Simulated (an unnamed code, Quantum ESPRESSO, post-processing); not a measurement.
# Thickness dependence of 1T-MgBr2, part 7 of 7

What does each added layer of 1T-MgBr2 bring in screening, and what does it do to the gap?

Quantum ESPRESSO 7.5; plane-wave DFT, LDA, GBRV ultrasoft pseudopotentials; geometry by the unnamed code with PAW datasets.

So far. Step 14 (Band structure, 2 layers: no field): Along this path the valence top lies at Γ and the conduction bottom at Γ. Step 20 (Potential by pp.x, 3 layers): The slope in the vacuum is 0.100 eV/Å for an applied 0.10 V/Å, as it should be.

## 21. Bands along a path, 3 layers: no field

n3.f0.bands.in

```
&control
  prefix = 'n3.f0.bands'
  outdir = './out'
  pseudo_dir = './pseudo'
  calculation = 'bands'
  tefield = .true.
  dipfield = .true.
/
&system
  ibrav = 0
  nat = 9
  ntyp = 2
  ecutwfc = 40
  ecutrho = 200
  occupations = 'smearing'
  smearing = 'fd'
  degauss = 0.004
  edir = 3
  emaxpos = 0.97
  eopreg = 0.04
  eamp = 0.0
  nbnd = 40
/
&electrons
  conv_thr = 1e-07
  mixing_beta = 0.4
  electron_maxstep = 120
  mixing_mode = 'local-TF'
/
ATOMIC_SPECIES
  Br  79.9040  br_lda_v1.4.uspp.F.UPF
  Mg  24.3050  mg_lda_v1.4.uspp.F.UPF
CELL_PARAMETERS angstrom
  3.82108326154027 -0.00000000000000 -0.00000000000000
  -1.91054163077013 3.30915517446937 0.00000000000000
  -0.00000000000000 0.00000000000000 31.02863708900000
ATOMIC_POSITIONS crystal
  Br  0.666666666667 0.333333333333 0.248514602314
  Mg  -0.000000000000 0.000000000000 0.297415648849
  Br  0.333333333333 0.666666666667 0.346129446962
  Br  0.666666666667 0.333333333333 0.451383431492
  Mg  0.000000000000 -0.000000000000 0.500073302478
  Br  0.333333333333 0.666666666667 0.548764557244
  Br  0.666666666667 0.333333333333 0.653794080878
  Mg  0.000000000000 -0.000000000000 0.702511042593
  Br  0.333333333333 0.666666666667 0.751413887189
K_POINTS crystal_b
4
  0.0000000000 0.0000000000 0.0000000000 12
  0.5000000000 0.0000000000 0.0000000000 12
  0.3333333333 0.3333333333 0.0000000000 12
  0.0000000000 0.0000000000 0.0000000000 1
```

The run is started by

```bash
> cp -r out/n3.f0.save out/n3.f0.bands.save
> cp out/n3.f0.xml out/n3.f0.bands.xml
> OMP_NUM_THREADS=1 mpirun -n 4 pw.x -nk 4 -in n3.f0.bands.in > n3.f0.bands.out
```

Log:

```text
[banner, memory and clock lines left out]
Program PWSCF v.7.5 starts

          URL

     Presently no symmetry can be used with electric field

     Atomic positions and unit cell read from directory:
     ./out/n3.f0.bands.save/

     G-vector sticks info

     bravais-lattice index     =            0
     lattice parameter (alat)  =       7.2208  a.u.
     unit-cell volume          =    2647.6644 (a.u.)^3
     number of atoms/cell      =            9
     number of atomic types    =            2
     number of electrons       =        72.00
     number of Kohn-Sham states=           40
     kinetic-energy cutoff     =      40.0000  Ry
     charge density cutoff     =     200.0000  Ry
     Exchange-correlation=  SLA  PZ   NOGX NOGC
                           (   1   1   0   0   0   0   0)

     celldm(1)=   7.220801  celldm(2)=   0.000000  celldm(3)=   0.000000
     celldm(4)=   0.000000  celldm(5)=   0.000000  celldm(6)=   0.000000

     crystal axes: (cart. coord. in units of alat)
               a(1) = (   1.000000  -0.000000  -0.000000 )
               a(2) = (  -0.500000   0.866025   0.000000 )
               a(3) = (  -0.000000   0.000000   8.120377 )

     reciprocal axes: (cart. coord. in units 2 pi/alat)
               b(1) = (  1.000000  0.577350  0.000000 )
               b(2) = (  0.000000  1.154701  0.000000 )
               b(3) = (  0.000000  0.000000  0.123147 )

     PseudoPot. # 1 for Br read from file:
     ./pseudo/br_lda_v1.4.uspp.F.UPF
     Pseudo is Ultrasoft + core correction, Zval =  7.0
     Generated by new atomic code, or converted to UPF format
     Using radial grid of  879 points,  6 beta functions with:
                l(1) =   0
                l(2) =   0
                l(3) =   1
                l(4) =   1
                l(5) =   2
                l(6) =   2
     Q(r) pseudized with  8 coefficients,  rinner =    1.100   1.100   1.100
                                                       1.100   1.100

     PseudoPot. # 2 for Mg read from file:
     ./pseudo/mg_lda_v1.4.uspp.F.UPF
     Pseudo is Ultrasoft, Zval = 10.0
     Generated by new atomic code, or converted to UPF format
     Using radial grid of  821 points,  7 beta functions with:
                l(1) =   0
                l(2) =   0
                l(3) =   0
                l(4) =   1
                l(5) =   1
                l(6) =   2
                l(7) =   2
     Q(r) pseudized with  8 coefficients,  rinner =    1.200   1.200   1.200
                                                       1.200   1.200

     atomic species   valence    mass     pseudopotential
     Br                7.00    79.90400     Br( 1.00)
     Mg               10.00    24.30500     Mg( 1.00)

     No symmetry found

   Cartesian axes

     site n.     atom                  positions (alat units)
         1        Br     tau(   1) = (   0.5000000   0.2886751   2.0180323  )
         2        Mg     tau(   2) = (  -0.0000000   0.0000000   2.4151272  )
         3        Br     tau(   3) = (  -0.0000000   0.5773503   2.8107016  )
         4        Br     tau(   4) = (   0.5000000   0.2886751   3.6654037  )
         5        Mg     tau(   5) = (   0.0000000   0.0000000   4.0607838  )
         6        Br     tau(   6) = (  -0.0000000   0.5773503   4.4561752  )
         7        Br     tau(   7) = (   0.5000000   0.2886751   5.3090545  )
         8        Mg     tau(   8) = (   0.0000000   0.0000000   5.7046546  )
         9        Br     tau(   9) = (  -0.0000000   0.5773503   6.1017641  )

     number of k points=    37  Fermi-Dirac smearing, width (Ry)=  0.0040
                       cart. coord. in units 2pi/alat
        k(    1) = (   0.0000000   0.0000000   0.0000000), wk =   0.0540541
        k(    2) = (   0.0416667   0.0240563   0.0000000), wk =   0.0540541
        k(    3) = (   0.0833333   0.0481125   0.0000000), wk =   0.0540541
        k(    4) = (   0.1250000   0.0721688   0.0000000), wk =   0.0540541
        k(    5) = (   0.1666667   0.0962250   0.0000000), wk =   0.0540541
        k(    6) = (   0.2083333   0.1202813   0.0000000), wk =   0.0540541
        k(    7) = (   0.2500000   0.1443376   0.0000000), wk =   0.0540541
        k(    8) = (   0.2916667   0.1683938   0.0000000), wk =   0.0540541
        k(    9) = (   0.3333333   0.1924501   0.0000000), wk =   0.0540541
        k(   10) = (   0.3750000   0.2165064   0.0000000), wk =   0.0540541
        k(   11) = (   0.4166667   0.2405626   0.0000000), wk =   0.0540541
        k(   12) = (   0.4583333   0.2646189   0.0000000), wk =   0.0540541
        k(   13) = (   0.5000000   0.2886751   0.0000000), wk =   0.0540541
        k(   14) = (   0.4861111   0.3127314   0.0000000), wk =   0.0540541
        k(   15) = (   0.4722222   0.3367877   0.0000000), wk =   0.0540541
        k(   16) = (   0.4583333   0.3608439   0.0000000), wk =   0.0540541
        k(   17) = (   0.4444444   0.3849002   0.0000000), wk =   0.0540541
        k(   18) = (   0.4305556   0.4089564   0.0000000), wk =   0.0540541
        k(   19) = (   0.4166667   0.4330127   0.0000000), wk =   0.0540541
        k(   20) = (   0.4027778   0.4570690   0.0000000), wk =   0.0540541
        k(   21) = (   0.3888889   0.4811252   0.0000000), wk =   0.0540541
        k(   22) = (   0.3750000   0.5051815   0.0000000), wk =   0.0540541
        k(   23) = (   0.3611111   0.5292377   0.0000000), wk =   0.0540541
        k(   24) = (   0.3472222   0.5532940   0.0000000), wk =   0.0540541
        k(   25) = (   0.3333333   0.5773503   0.0000000), wk =   0.0540541
        k(   26) = (   0.3055556   0.5292377   0.0000000), wk =   0.0540541
        k(   27) = (   0.2777778   0.4811252   0.0000000), wk =   0.0540541
        k(   28) = (   0.2500000   0.4330127   0.0000000), wk =   0.0540541
        k(   29) = (   0.2222222   0.3849002   0.0000000), wk =   0.0540541
        k(   30) = (   0.1944444   0.3367877   0.0000000), wk =   0.0540541
        k(   31) = (   0.1666667   0.2886751   0.0000000), wk =   0.0540541
        k(   32) = (   0.1388889   0.2405626   0.0000000), wk =   0.0540541
        k(   33) = (   0.1111111   0.1924501   0.0000000), wk =   0.0540541
        k(   34) = (   0.0833333   0.1443376   0.0000000), wk =   0.0540541
        k(   35) = (   0.0555556   0.0962250   0.0000000), wk =   0.0540541
        k(   36) = (   0.0277778   0.0481125   0.0000000), wk =   0.0540541
        k(   37) = (   0.0000000   0.0000000   0.0000000), wk =   0.0540541

     Dense  grid:   126491 G-vectors     FFT dimensions: (  36,  36, 270)

     Smooth grid:    90663 G-vectors     FFT dimensions: (  30,  30, 240)

     The potential is recalculated from file :
     ./out/n3.f0.bands.save/charge-density
[...]
-3.4073  -3.3872  -3.3337  -3.0088  -2.9495  -2.9127  -2.4501  -2.3976
    -2.2287  -2.2200  -2.0712  -2.0195   4.2169   4.2486   4.2911   5.4855

          k = 0.4028 0.4571 0.0000 ( 11334 PWs)   bands (ev):

   -75.0277 -75.0249 -75.0248 -42.4599 -42.4585 -42.4571 -42.4570 -42.4564
   -42.4557 -42.4556 -42.4533 -42.4532 -14.6382 -14.6166 -14.6062 -14.5395
   -14.5179 -14.5148  -4.8230  -4.7918  -4.7878  -4.3657  -4.2211  -4.0945
    -3.5667  -3.5334  -3.4777  -3.0795  -3.0181  -2.9993  -2.5403  -2.4150
    -2.2522  -2.2109  -2.0782  -2.0115   4.2744   4.3672   4.4508   5.6335

          k = 0.3889 0.4811 0.0000 ( 11322 PWs)   bands (ev):

   -75.0277 -75.0249 -75.0248 -42.4598 -42.4587 -42.4570 -42.4569 -42.4564
   -42.4559 -42.4558 -42.4533 -42.4532 -14.6225 -14.6028 -14.5941 -14.5385
   -14.5177 -14.5158  -4.7619  -4.7293  -4.7262  -4.3104  -4.1669  -4.0396
    -3.7253  -3.6763  -3.6103  -3.2036  -3.1012  -3.0591  -2.5945  -2.4133
    -2.2791  -2.1996  -2.0870  -2.0090   4.3018   4.4617   4.5994   5.7534

          k = 0.3750 0.5052 0.0000 ( 11312 PWs)   bands (ev):

   -75.0277 -75.0249 -75.0248 -42.4597 -42.4589 -42.4569 -42.4568 -42.4564
   -42.4560 -42.4560 -42.4533 -42.4532 -14.6063 -14.5889 -14.5820 -14.5393
   -14.5190 -14.5181  -4.7074  -4.6654  -4.6546  -4.2554  -4.1130  -3.9844
    -3.8757  -3.8067  -3.7247  -3.3197  -3.2046  -3.1256  -2.6055  -2.4031
    -2.3055  -2.1936  -2.0928  -2.0122   4.3083   4.5289   4.7278   5.8426

          k = 0.3611 0.5292 0.0000 ( 11305 PWs)   bands (ev):

   -75.0277 -75.0249 -75.0248 -42.4596 -42.4590 -42.4568 -42.4567 -42.4564
   -42.4562 -42.4561 -42.4533 -42.4532 -14.5902 -14.5757 -14.5708 -14.5428
   -14.5218 -14.5216  -4.6640  -4.6062  -4.5785  -4.2066  -4.0658  -4.0093
    -3.9365  -3.9129  -3.8126  -3.4166  -3.2951  -3.1993  -2.5839  -2.4066
    -2.3147  -2.2015  -2.0889  -2.0211   4.3036   4.5699   4.8273   5.9021

          k = 0.3472 0.5533 0.0000 ( 11307 PWs)   bands (ev):

   -75.0277 -75.0249 -75.0248 -42.4595 -42.4592 -42.4566 -42.4566 -42.4564
   -42.4564 -42.4563 -42.4533 -42.4532 -14.5747 -14.5645 -14.5620 -14.5497
   -14.5258 -14.5257  -4.6362  -4.5622  -4.5111  -4.1722  -4.1140  -4.0312
    -3.9894  -3.8976  -3.8667  -3.4823  -3.3580  -3.2565  -2.5428  -2.4405
    -2.2938  -2.2250  -2.0745  -2.0355   4.2960   4.5893   4.8890   5.9314

          k = 0.3333 0.5774 0.0000 ( 11337 PWs)   bands (ev):

   -75.0277 -75.0249 -75.0248 -42.4593 -42.4593 -42.4565 -42.4565 -42.4564
   -42.4564 -42.4564 -42.4533 -42.4532 -14.5607 -14.5606 -14.5588 -14.5587
   -14.5281 -14.5281  -4.6271  -4.5461  -4.4809  -4.1582  -4.1582  -4.0173
    -4.0172  -3.8847  -3.8846  -3.5056  -3.3805  -3.2780  -2.4910  -2.4909
    -2.2591  -2.2590  -2.0547  -2.0546   4.2923   4.5941   4.9087   5.9292

          k = 0.3056 0.5292 0.0000 ( 11309 PWs)   bands (ev):

   -75.0277 -75.0249 -75.0248 -42.4596 -42.4591 -42.4567 -42.4567 -42.4564
   -42.4562 -42.4561 -42.4533 -42.4532 -14.5956 -14.5799 -14.5746 -14.5403
   -14.5197 -14.5193  -4.6484  -4.5885  -4.5605  -4.1905  -4.0789  -4.0072
    -3.9669  -3.8927  -3.8208  -3.4246  -3.3019  -3.1995  -2.6101  -2.3977
    -2.3183  -2.1921  -2.0929  -2.0131   4.3137   4.5883   4.8557   5.8496

          k = 0.2778 0.4811 0.0000 ( 11305 PWs)   bands (ev):

   -75.0277 -75.0249 -75.0248 -42.4597 -42.4588 -42.4569 -42.4568 -42.4564
   -42.4559 -42.4559 -42.4533 -42.4532 -14.6481 -14.6252 -14.6143 -14.5343
   -14.5119 -14.5079  -4.6702  -4.6409  -4.6373  -4.2392  -4.1168  -4.0009
    -3.7986  -3.7330  -3.6834  -3.2417  -3.1267  -3.0213  -2.7224  -2.4670
    -2.2161  -2.2134  -2.0544  -1.9799   4.3854   4.5946   4.7663   5.7322

          k = 0.2500 0.4330 0.0000 ( 11305 PWs)   bands (ev):

   -75.0277 -75.0249 -75.0249 -42.4597 -42.4585 -42.4569 -42.4568 -42.4565
   -42.4556 -42.4556 -42.4533 -42.4533 -14.7170 -14.6878 -14.6708 -14.5427
   -14.5146 -14.5046  -4.6761  -4.6359  -4.6279  -4.2382  -4.1208  -4.0057
    -3.5586  -3.5584  -3.5363  -3.0211  -2.9338  -2.8062  -2.7608  -2.5428
    -2.2850  -2.0825  -1.9805  -1.9600   4.5024   4.6269   4.6974   5.6358

          k = 0.2222 0.3849 0.0000 ( 11299 PWs)   bands (ev):

   -75.0277 -75.0249 -75.0249 -42.4596 -42.4582 -42.4567 -42.4566 -42.4565
   -42.4554 -42.4553 -42.4534 -42.4533 -14.7997 -14.7644 -14.7415 -14.5644
   -14.5294 -14.5127  -4.6315  -4.5819  -4.5562  -4.1642  -4.0539  -3.9370
    -3.5015  -3.3694  -3.3276  -2.8027  -2.7995  -2.6215  -2.6075  -2.5205
    -2.3368  -1.9846  -1.9308  -1.9162   4.6398   4.6622   4.6757   5.5903

          k = 0.1944 0.3368 0.0000 ( 11285 PWs)   bands (ev):

   -75.0277 -75.0250 -75.0249 -42.4593 -42.4580 -42.4566 -42.4565 -42.4564
   -42.4551 -42.4550 -42.4535 -42.4534 -14.8916 -14.8508 -14.8224 -14.5973
   -14.5553 -14.5318  -4.5408  -4.5004  -4.4787  -4.0118  -3.9074  -3.7885
    -3.4660  -3.2517  -3.1258  -2.6492  -2.6244  -2.4577  -2.4261  -2.3271
    -2.3226  -1.9826  -1.8687  -1.8342   4.6461   4.7108   4.7533   5.6054

          k = 0.1667 0.2887 0.0000 ( 11287 PWs)   bands (ev):

   -75.0277 -75.0250 -75.0249 -42.4589 -42.4577 -42.4567 -42.4561 -42.4560
   -42.4549 -42.4548 -42.4535 -42.4535 -14.9871 -14.9415 -14.9083 -14.6383
   -14.5897 -14.5598  -4.4731  -4.4333  -4.4177  -3.7862  -3.6783  -3.5641
    -3.3469  -3.1342  -2.9537  -2.4769  -2.4667  -2.3102  -2.2716  -2.1677
    -2.1210  -1.9937  -1.8381  -1.7446   4.6314   4.6729   4.7181   5.6024

          k = 0.1389 0.2406 0.0000 ( 11293 PWs)   bands (ev):

   -75.0278 -75.0250 -75.0249 -42.4585 -42.4575 -42.4568 -42.4557 -42.4556
   -42.4547 -42.4546 -42.4536 -42.4536 -15.0803 -15.0306 -14.9933 -14.6833
   -14.6287 -14.5932  -4.5235  -4.4135  -4.3286  -3.5040  -3.3771  -3.2758
    -3.1075  -2.9476  -2.7748  -2.3197  -2.3131  -2.1952  -2.1220  -1.9881
    -1.9759  -1.9312  -1.8194  -1.6746   4.4355   4.4962   4.5751   5.6280

          k = 0.1111 0.1925 0.0000 ( 11309 PWs)   bands (ev):

   -75.0278 -75.0250 -75.0249 -42.4581 -42.4574 -42.4568 -42.4553 -42.4552
   -42.4545 -42.4545 -42.4537 -42.4536 -15.1653 -15.1123 -15.0717 -14.7278
   -14.6681 -14.6278  -4.6138  -4.4396  -4.2759  -3.1957  -3.0321  -2.9443
    -2.7812  -2.6784  -2.5506  -2.2142  -2.1731  -2.0731  -2.0457  -1.8673
    -1.8511  -1.7919  -1.7835  -1.6242   4.0205   4.1942   4.4259   5.4201

          k = 0.0833 0.1443 0.0000 ( 11339 PWs)   bands (ev):

   -75.0278 -75.0250 -75.0250 -42.4577 -42.4572 -42.4569 -42.4549 -42.4548
   -42.4544 -42.4543 -42.4538 -42.4537 -15.2370 -15.1816 -15.1385 -14.7674
   -14.7039 -14.6598  -4.7060  -4.4878  -4.2611  -2.9098  -2.6809  -2.5996
    -2.4243  -2.3654  -2.2882  -2.1452  -2.0640  -1.9626  -1.9603  -1.8061
    -1.7554  -1.7027  -1.6717  -1.5908   3.5725   3.8333   4.1859   5.0254

          k = 0.0556 0.0962 0.0000 ( 11337 PWs)   bands (ev):

   -75.0278 -75.0251 -75.0250 -42.4574 -42.4572 -42.4570 -42.4545 -42.4545
   -42.4543 -42.4543 -42.4538 -42.4538 -15.2912 -15.2341 -15.1892 -14.7986
   -14.7322 -14.6853  -4.7811  -4.5355  -4.2673  -2.7093  -2.3702  -2.2820
    -2.1247  -2.0919  -2.0554  -2.0427  -1.9812  -1.8587  -1.8339  -1.7571
    -1.6759  -1.6283  -1.6012  -1.5722   3.1577   3.4830   3.9125   4.6362

          k = 0.0278 0.0481 0.0000 ( 11369 PWs)   bands (ev):

   -75.0278 -75.0251 -75.0250 -42.4572 -42.4571 -42.4570 -42.4543 -42.4543
   -42.4543 -42.4542 -42.4539 -42.4538 -15.3250 -15.2668 -15.2209 -14.8185
   -14.7503 -14.7019  -4.8292  -4.5688  -4.2778  -2.6166  -2.1627  -2.0436
    -1.9795  -1.9508  -1.9418  -1.9360  -1.9071  -1.7102  -1.6778  -1.6463
    -1.6344  -1.5913  -1.5723  -1.5669   2.8513   3.2205   3.6931   4.3527

          k = 0.0000 0.0000 0.0000 ( 11369 PWs)   bands (ev):

   -75.0278 -75.0251 -75.0250 -42.4571 -42.4571 -42.4570 -42.4543 -42.4543
   -42.4542 -42.4542 -42.4539 -42.4538 -15.3365 -15.2779 -15.2317 -14.8253
   -14.7566 -14.7076  -4.8457  -4.5807  -4.2823  -2.5932  -2.0997  -1.9499
    -1.9499  -1.9082  -1.9082  -1.8819  -1.8819  -1.6249  -1.6241  -1.6241
    -1.5829  -1.5829  -1.5619  -1.5619   2.7358   3.1214   3.6086   4.2484

     XML data file, pseudopotentials, collected wavefunctions

[key lines of the parts left out:]
Dipole field         -0.0000 Ry au,
```

Numbers from this step:

| Quantity | Value |
| --- | --- |
| dipole along the normal | 0 e·Å |
| valence top, on the run's zero | -1.562 eV |
| conduction bottom, on the run's zero | 2.736 eV |
| gap by band count | 4.298 eV |

Band numbers count within the set of bands kept for display. The electronic bands at the labelled points (eV, zero at the highest filled level of the SCF mesh; v1 is the highest filled band, c1 the lowest empty one):

```tsv
point	v4	v3	v2	v1	c1	c2	c3	c4
Γ	-0.02	-0.02	0.00	0.00	4.30	4.68	5.17	5.81
M	-0.61	-0.54	-0.46	-0.39	5.17	5.21	5.29	6.35
K	-0.70	-0.70	-0.49	-0.49	5.85	6.16	6.47	7.49
Γ	-0.02	-0.02	0.00	0.00	4.30	4.68	5.17	5.81
```

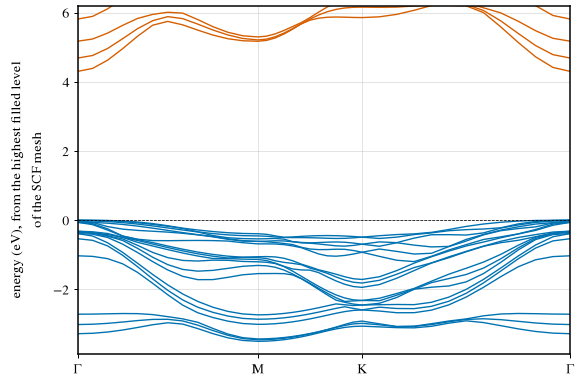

Electronic bands along the path; lines of filled and empty bands in two colours.

Along this path the valence top lies at Γ and the conduction bottom at Γ.

## 22. Polarisability from the dipole between 0 and 0.1 V/A, 3 layers

This step gave:

* polarisability a cell: 13.24 Å³
* sheet polarisability 4πα/A: 13.16 Å

Change of the potential energy, second field less first against z:

```tsv
z (Å)	change of the potential energy, second field less first (eV)
0.0	-0.446
2.5	-0.643
5.0	-0.394
7.5	-0.226
10.0	-0.169
12.5	-0.0871
15.0	-0.0170
17.5	0.0390
20.0	0.156
22.5	0.213
25.0	0.297
27.5	0.541
30.0	0.790
```

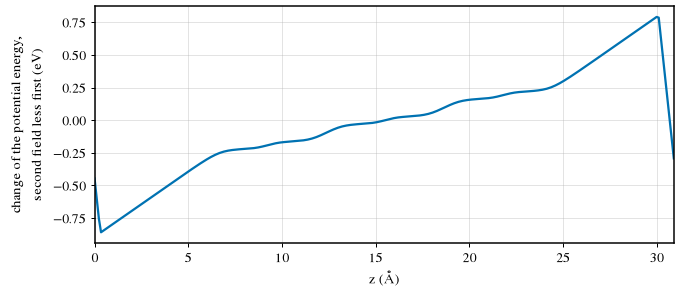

Change of the potential energy, second field less first, plotted against z.

## 23. The series side by side

All levels:

```tsv
level	sheet polarisability (Å)	gap without a field (eV)	vacuum over the valence top of the mesh (eV)
1 layer	4.378	4.518	7.623
2 layers	8.782	4.383	7.527
3 layers	13.16	4.298	7.525
```

## 24. By hand

From 2 to 3 layers, over the growth of the distance between the outermost mean planes: (13.160 − 8.782) Å / 6.273 Å = 0.698 = 1 − 1/ε, so ε = 3.3.

## 25. Results

```
4πα/A of 1 layer                         : 4.38 Å
gap along the path, 1 layer              : 4.52 eV
Kohn-Sham ionisation potential, 1 layer  : 7.62 eV
4πα/A of 2 layers                        : 8.78 Å
gap along the path, 2 layers             : 4.38 eV
Kohn-Sham ionisation potential, 2 layers : 7.53 eV
4πα/A of 3 layers                        : 13.16 Å
gap along the path, 3 layers             : 4.30 eV
Kohn-Sham ionisation potential, 3 layers : 7.53 eV
```

The sheet polarisability 4πα/A grows as 4.38, 8.78 and 13.16 Å for 1, 2 and 3 layers (LDA, GBRV ultrasoft). The last layer adds 6.27 Å between the outermost mean planes and 4.38 Å of 4πα/A; 1 − 1/ε = 0.698 gives ε = 3.3 along the normal for the stacked crystal at this spacing. The gap runs 4.52, 4.38 and 4.30 eV, falling with each layer as bands that reach between the layers split. The single layer was relaxed under plain PBE (a = 3.881 Å), the stacks with a dispersion correction (a = 3.822 Å for two layers), so the first step mixes stacking with a strain of -1.5 %. The nearest atoms of neighbouring layers lie 3.94 Å apart. One stacking was chosen. The ions are clamped in the field. Semilocal gaps are too small and shrink less with thickness than quasiparticle gaps, which also feel the screening by neighbours. Spin-orbit coupling is left out; depending on the atoms that carry the levels of interest, it can split and shift them by tens to hundreds of meV.

[Logs are printed without paths, hosts, clocks, repeated set-up lines and the standing remarks that a program may print on its own settings, such as how far it seeks lower states.]

[Hosts, paths, dates, database ids (printed as entryN), source tags and the programs' standing remarks are cut or masked in the printed files.]

[Maps of the electrostatic potential energy from the unnamed code leave out the sawtooth potential of an applied field or a dipole correction, so their vacuum need not be flat; planar profiles and work functions include it.]
